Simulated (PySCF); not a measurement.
## GeH$_{4}$O$_{2}$: single-point calculation

GeH$_{4}$O$_{2}$, SMILES [OH][GeH2][OH], computed with revPBE/cc-pVDZ, RKS (PySCF 2.14.0).

The geometry comes from this level: PBE0-D4/def2-TZVP.

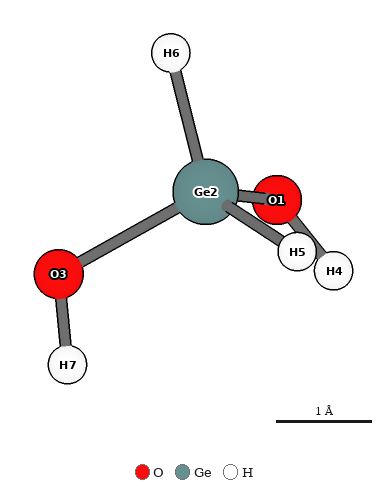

*The input geometry (ball-and-stick view, seen at a tilt; atoms are numbered from 1 in the order of the input). Sticks mark near contacts.*

Bond lengths as drawn: Ge–H 1.52 to 1.54 Å, Ge–O 1.77 to 1.78 Å and H–O 0.96 Å.

The input (calc.py)
```python
from pyscf import gto, dft

molecule = gto.M(
    atom='start.xyz',
    max_memory=1860,
    verbose=3,
    basis='cc-pvdz',
    charge=0,
)

mf = dft.RKS(molecule)
mf.xc = 'revpbe'
mf.grids.level = 5
mf.conv_tol = 1e-10
mf.kernel()
if not mf.converged:
    mf = mf.newton().run(mf.mo_coeff, mf.mo_occ)

e_final = mf.e_tot
print(f'total energy: {e_final:.8f} hartree')
```

File start.xyz
```
7

O     -1.491300    -0.416000    -0.173900
Ge     0.023500     0.377000     0.305300
O      1.347400    -0.798900     0.400600
H     -1.634900    -0.418700    -1.122100
H      0.363400     1.460500    -0.739100
H     -0.172500     0.863100     1.737300
H      1.625600    -1.135200    -0.453800
```

Machine: 1 thread of Arm Neoverse V2, 112 GiB of memory available, shared host.

Launch command:
```bash
OMP_NUM_THREADS=1 python calc.py
```

What the program printed
```
converged SCF energy = -2229.64527914058
total energy: -2229.64527914 hartree
```

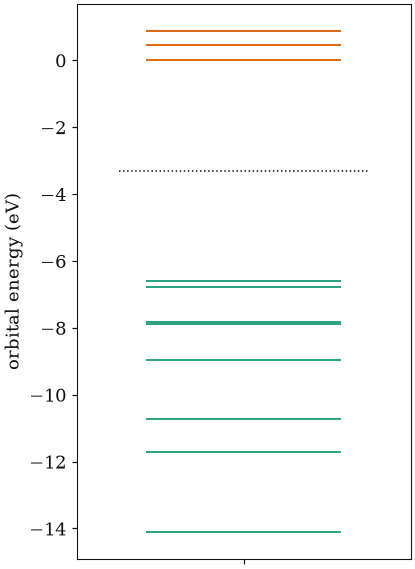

*Orbital energies near the frontier; the dotted line parts filled from empty levels, and levels within 0.02 eV of each other stand side by side.*

Highest filled −6.60 eV, lowest empty 0.00 eV, 6.60 eV apart.

Summary

| quantity | value |
| --- | --- |
| outcome | converged |
| total energy | −2229.645279 hartree |
| basis functions | 75 |
| HOMO | −6.60 eV |
| LUMO | 0.00 eV |
| dipole moment | 2.42 D |
| wall time | 15 s |
| peak memory | 0.41 GiB |
